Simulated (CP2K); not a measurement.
# PM3 run of GeH3Se (SMILES [GeH3][Se])

What is the vertical electron affinity of GeH3Se at PM3? 

Program for the calculation: CP2K 2026.2.

3 further runs of the same task are left out: 2 that didn't finish, 1 set aside as unsound or not needed.

## 1. The molecule

GeH3Se: 5 atoms, total charge 0, spin state doublet. SMILES: `[GeH3][Se]`. Geometry: a GFN2-xTB relaxation, a rough one for these elements and not checked as a minimum.

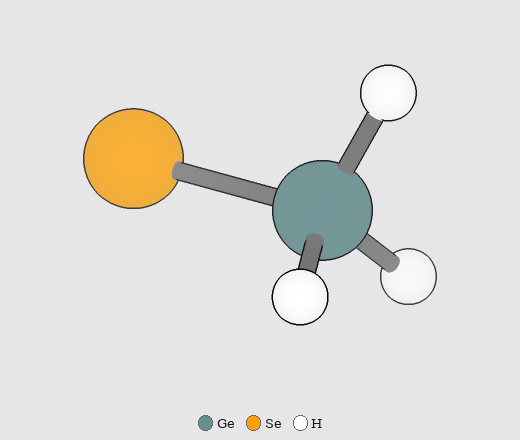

Viewed from a chosen angle; germanium teal, selenium orange, hydrogen white.

## 2. Energy and forces at PM3

mol.inp

```
&GLOBAL
  PROJECT_NAME mol
  RUN_TYPE ENERGY_FORCE
  PRINT_LEVEL MEDIUM
&END GLOBAL

&FORCE_EVAL
  METHOD QS
  &DFT
    MULTIPLICITY 2
    LSD T
    # Quickstep
    &QS
      METHOD PM3
      EPS_DEFAULT 1.0E-10
      &SE
        &COULOMB
          CUTOFF [angstrom] 50
          RC_RANGE [angstrom] 0
        &END COULOMB
        &EXCHANGE
          CUTOFF [angstrom] 50
          RC_RANGE [angstrom] 0
        &END EXCHANGE
      &END SE
    &END QS
    &POISSON
      PERIODIC NONE
      POISSON_SOLVER ANALYTIC
    &END POISSON
    # SCF settings
    &SCF
      SCF_GUESS ATOMIC
      EPS_SCF 1.0E-06
      MAX_SCF 50
      &OT
        MINIMIZER CG
        PRECONDITIONER FULL_SINGLE_INVERSE
      &END OT
      &OUTER_SCF
        EPS_SCF 1.0E-06
        MAX_SCF 8
      &END OUTER_SCF
    &END SCF
    &PRINT
      &MOMENTS
        PERIODIC F
        REFERENCE COM
        MAX_MOMENT 1
      &END MOMENTS
      &MO_CUBES
        NLUMO 1
        NHOMO -1
        WRITE_CUBE F
      &END MO_CUBES
      &HIRSHFELD OFF
      &END HIRSHFELD
    &END PRINT
  &END DFT
  &SUBSYS
    &CELL
      ABC 19 18.4 18.7
      PERIODIC NONE
    &END CELL
    &COORD
      UNIT bohr
      Ge     0.1896718     0.0165162    -0.1950575
      Se    -2.8283909    -0.2504643     2.9043579
      H      0.2420550     2.6251508    -1.3013032
      H     -0.3584433    -1.8312580    -2.2748145
      H      2.7551262    -0.5599636     0.8668174
    &END COORD
    &TOPOLOGY
      &CENTER_COORDINATES
      &END CENTER_COORDINATES
    &END TOPOLOGY
  &END SUBSYS
  &PRINT
    &FORCES ON
    &END FORCES
  &END PRINT
&END FORCE_EVAL
```

Started as:

```bash
OMP_NUM_THREADS=1 cp2k.psmp -i mol.inp -o mol.out
```

Output:

```text
CP2K| version string:                                       CP2K version 2026.2
[...]
 GLOBAL| Method name                                                        CP2K
[...]
 GLOBAL| Run type                                                   ENERGY_FORCE
[...]
                             - Atoms:                                          5
[...]
                             - Spherical basis functions:                     11
[...]
 Number of electrons:                                                          7
[...]
     1 OT CG       0.80E-01    0.0     0.13299370       -10.7640773274 -1.08E+01
[...]
    30 OT CG       0.67E+00    0.0     0.00000094       -12.0122277828 -1.98E-10
  *** SCF run converged in    30 steps ***
  Core-core repulsion energy [eV]:                            277.10756192118498
  Core Hamiltonian energy [eV]:                              -501.18405740502476
  Two-electron integral energy [eV]:                         -205.58569137375937
  Electronic energy [eV]:                                    -603.97690309190455
  Total energy [eV]:                                         -326.86934117071951
  Atomic reference energy [eV]:                               329.02420193578445
  Heat of formation [kcal/mol]:                                49.69227368097162
[...]
 SE_DIPOLE| Moment [Debye]         -0.92128653       0.01348791       0.90531369
 SE_DIPOLE| Derivative [a.u.]       0.00000000       0.00000000       0.00000000
 *** WARNING in qs_scf_post_se.F:140 :: Printing of MO cube files not ***
 *** implemented for Semi-Empirical method.                           ***
 ENERGY| Total FORCE_EVAL ( QS ) energy [hartree]            -12.012227782856067
 FORCES| Atomic forces [hartree/bohr]
 FORCES|   Atom     x               y               z               |f|
 FORCES|      1  1.82166718E-02  2.90322864E-03 -1.92163762E-02   2.66372856E-02
 FORCES|      2 -1.89794333E-02 -2.76389798E-03  1.99517495E-02   2.76754463E-02
 FORCES|      3  5.39839741E-04  2.10561113E-03 -1.39646821E-03   2.58363090E-03
 FORCES|      4 -1.00904430E-03 -1.58567750E-03 -8.27676717E-04   2.05367775E-03
 FORCES|      5  1.23196600E-03 -6.59264279E-04  1.48877164E-03   2.04176654E-03
 FORCES| Sum    -7.97972799E-17 -6.76542156E-17 -6.24500451E-17
 FORCES| Total atomic force                                       1.21838856E-16
[...]
```

Run time: 2.5 s. Hardware: 1 thread of Arm Neoverse V1, shared host.

## 3. The singlet anion, same level

mol.inp

```
&GLOBAL
   PROJECT_NAME mol
   RUN_TYPE ENERGY_FORCE
   PRINT_LEVEL MEDIUM
&END GLOBAL

&FORCE_EVAL
   METHOD QS
   &DFT
      CHARGE -1
      MULTIPLICITY 1
      &QS
         METHOD PM3
         EPS_DEFAULT 1.0E-10
         &SE
            &COULOMB
               CUTOFF [angstrom] 50
               RC_RANGE [angstrom] 0
            &END COULOMB
            &EXCHANGE
               CUTOFF [angstrom] 50
               RC_RANGE [angstrom] 0
            &END EXCHANGE
         &END SE
      &END QS
      &POISSON
         PERIODIC NONE
         POISSON_SOLVER ANALYTIC
      &END POISSON
      &SCF
         SCF_GUESS ATOMIC
         EPS_SCF 1.0E-06
         MAX_SCF 30
         &OT ON
            MINIMIZER CG
            PRECONDITIONER FULL_ALL
         &END OT
         &OUTER_SCF
            EPS_SCF 1.0E-06
            MAX_SCF 8
         &END OUTER_SCF
      &END SCF
      &PRINT
         &MOMENTS
            PERIODIC F
            REFERENCE COM
            MAX_MOMENT 1
         &END MOMENTS
         &MO_CUBES
            NLUMO 3
            NHOMO -1
            WRITE_CUBE F
         &END MO_CUBES
         &HIRSHFELD OFF
         &END HIRSHFELD
      &END PRINT
   &END DFT
   &SUBSYS
      &CELL
         ABC [angstrom] 19 18.4 18.7
         PERIODIC NONE
      &END CELL
      &COORD
         UNIT bohr
         Ge     0.1896718     0.0165162    -0.1950575
         Se    -2.8283909    -0.2504643     2.9043579
         H      0.2420550     2.6251508    -1.3013032
         H     -0.3584433    -1.8312580    -2.2748145
         H      2.7551262    -0.5599636     0.8668174
      &END COORD
      &TOPOLOGY
         &CENTER_COORDINATES
         &END CENTER_COORDINATES
      &END TOPOLOGY
   &END SUBSYS
   &PRINT
      &FORCES ON
      &END FORCES
   &END PRINT
&END FORCE_EVAL
```

Started as:

```bash
OMP_NUM_THREADS=1 cp2k.psmp mol.inp > mol.out
```

Output:

```text
CP2K| version string:                                       CP2K version 2026.2
[...]
 GLOBAL| Method name                                                        CP2K
[...]
 GLOBAL| Run type                                                   ENERGY_FORCE
[...]
                             - Atoms:                                          5
[...]
                             - Spherical basis functions:                     11
[...]
 Number of electrons:                                                         14
[...]
     1 OT CG       0.15E+00    0.0     0.25625518       -10.8798779213 -1.09E+01
[...]
     9 OT CG       0.45E+00    0.0     0.00000026       -12.1133281320 -2.06E-11
  *** SCF run converged in     9 steps ***
  Core-core repulsion energy [eV]:                            277.10756192118498
  Core Hamiltonian energy [eV]:                              -541.68593664036075
  Two-electron integral energy [eV]:                         -130.08409372447758
  Electronic energy [eV]:                                    -606.72798350259950
  Total energy [eV]:                                         -329.62042158141452
  Atomic reference energy [eV]:                               329.02420193578445
  Heat of formation [kcal/mol]:                               -13.74915274571308
[...]
 SE_DIPOLE| Moment [Debye]         -2.15595212      -0.19082945       2.21397006
 SE_DIPOLE| Derivative [a.u.]       0.00000000       0.00000000       0.00000000
 *** WARNING in qs_scf_post_se.F:140 :: Printing of MO cube files not ***
 *** implemented for Semi-Empirical method.                           ***
 ENERGY| Total FORCE_EVAL ( QS ) energy [hartree]            -12.113328132043167
 FORCES| Atomic forces [hartree/bohr]
 FORCES|   Atom     x               y               z               |f|
 FORCES|      1  1.58161668E-02  1.24788823E-03 -1.61302439E-02   2.26250553E-02
 FORCES|      2 -1.51073005E-02 -1.35297004E-03  1.55184205E-02   2.16998256E-02
 FORCES|      3 -5.56554112E-04  1.49585914E-03 -6.74917919E-05   1.59746743E-03
 FORCES|      4 -8.73739788E-04 -1.02337879E-03 -4.72608810E-04   1.42621333E-03
 FORCES|      5  7.21427575E-04 -3.67398553E-04  1.15192402E-03   1.40796605E-03
 FORCES| Sum    -1.31838984E-16  1.04083409E-17 -9.36750677E-17
 FORCES| Total atomic force                                       1.62064400E-16
[...]
```

Run time: 0.63 s. Hardware: 1 thread of Arm Neoverse V1, shared host.

## 4. Outcome

Level: PM3.

| quantity | value |
| --- | --- |
| doublet GeH3Se: total energy | -12.01223 Eh |
| doublet GeH3Se: dipole moment | 1.29 D |
| doublet GeH3Se: heat of formation at this unrelaxed shape | 49.7 kcal/mol |
| doublet GeH3Se: largest force on an atom | 1.423 eV/Å |
| singlet anion: total energy | -12.11333 Eh |
| singlet anion: heat of formation at this unrelaxed shape | -13.7 kcal/mol |
| singlet anion: largest force on an atom | 1.163 eV/Å |
| vertical electron affinity (to the singlet anion) | 2.751 eV |

At fixed nuclei the extra electron is bound by 2.75 eV (265 kJ/mol). The largest force (doublet GeH3Se) is 1.42 eV/Å: the shape isn't a stationary point for this species at this level. A minimal valence basis can't be trusted even for the sign of an electron affinity.
